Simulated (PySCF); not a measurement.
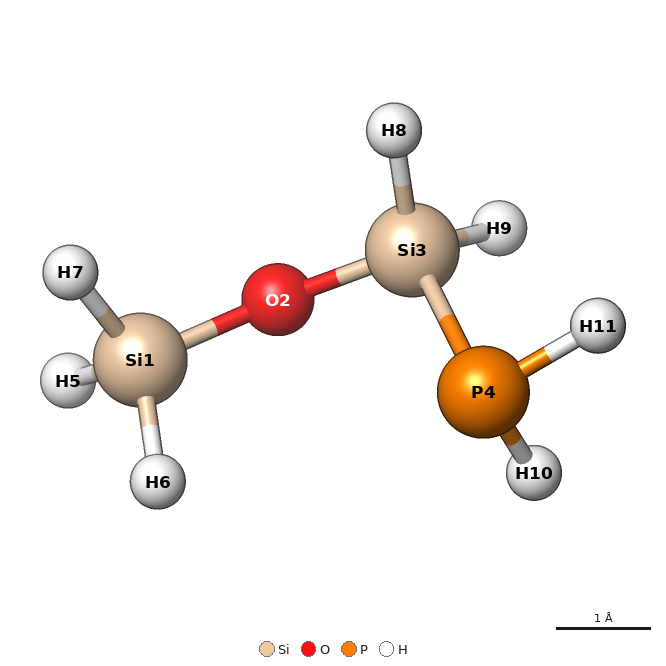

Numbered structure. Computed geometry: PBE0-D3(BJ)/def2-SVP optimisation. No frequency run is at hand to confirm it as a minimum.

Give the bond lengths.

```tsv
bond	length (Å)	order
Si1–O2	1.660	single
Si1–H5	1.489	single
Si1–H6	1.494	single
Si1–H7	1.494	single
O2–Si3	1.658	single
Si3–P4	2.264	single
Si3–H8	1.496	single
Si3–H9	1.490	single
P4–H10	1.429	single
P4–H11	1.430	single
```

Cost: the PBE0-D3(BJ)/def2-SVP geometry optimisation behind this (11 atoms in its input) needed 39 s of wall time on one thread (processor not recorded).
